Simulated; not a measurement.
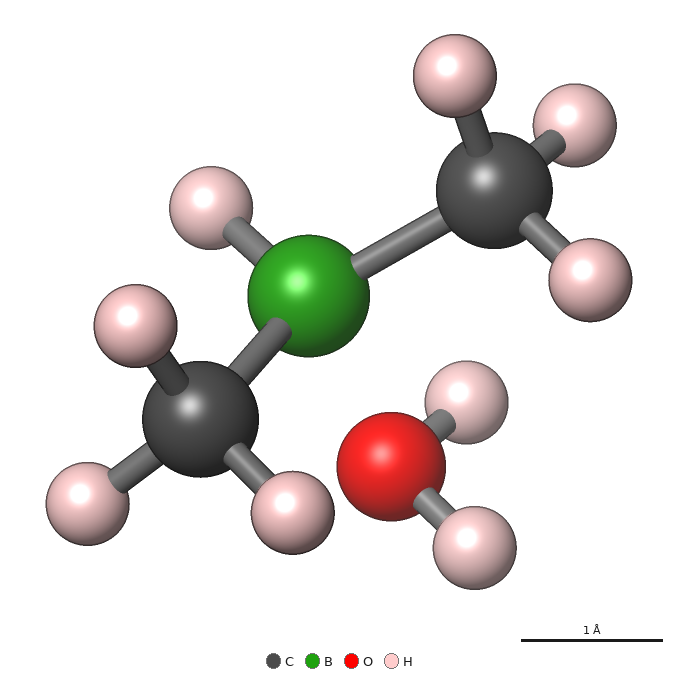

The picture shows the input geometry.

The calculation was set up as follows.

```yaml
crystal:
  periodic: [false, false, false]
  atoms:
    - {symbol: C, position_ang: [-0.909604, 0.756211, -0.969591]}
    - {symbol: B, position_ang: [-0.067674, -0.421102, -0.307791]}
    - {symbol: C, position_ang: [1.413594, -0.076096, 0.183509]}
    - {symbol: O, position_ang: [-0.949433, -0.719913, 1.185489]}
    - {symbol: H, position_ang: [-1.957939, 0.497244, -1.144761]}
    - {symbol: H, position_ang: [-0.883176, 1.691151, -0.393098]}
    - {symbol: H, position_ang: [-0.478784, 0.995843, -1.947945]}
    - {symbol: H, position_ang: [-0.198789, -1.515423, -0.812785]}
    - {symbol: H, position_ang: [2.051261, 0.075163, -0.694746]}
    - {symbol: H, position_ang: [1.893634, -0.873009, 0.764835]}
    - {symbol: H, position_ang: [1.478286, 0.851838, 0.767714]}
    - {symbol: H, position_ang: [-0.914494, 0.091136, 1.707778]}
    - {symbol: H, position_ang: [-0.456482, -1.387845, 1.676292]}
basis:
  gaussian: {orbitals: "6-31G*"}
hamiltonian: {xc: {name: PBE}}
correlation: {method: rpa}
md: {timestep: 2 fs, n_steps: 50, ensemble: nvt_nose_hoover, temperature: 300, initial_velocities: maxwell_boltzmann, seed: 231}
```

It was started with:

```sh
dft run in.yaml --threads 2 --pin off --events-out ev --progress --plain --max-ram 32768MiB --backend cpu
```

Result:

```
Error: forces are implemented only for Hartree–Fock and Kohn–Sham states of molecules, for MP2, coupled cluster and FCI on these and for active spaces without a correction or with SC-NEVPT2: ask for no forces
```

The input was rejected before any iteration.

Time and hardware: the run behind this (13 atoms in its input) lasted 0.05 s of wall time on 2 threads (processor not recorded). The program was a development build.
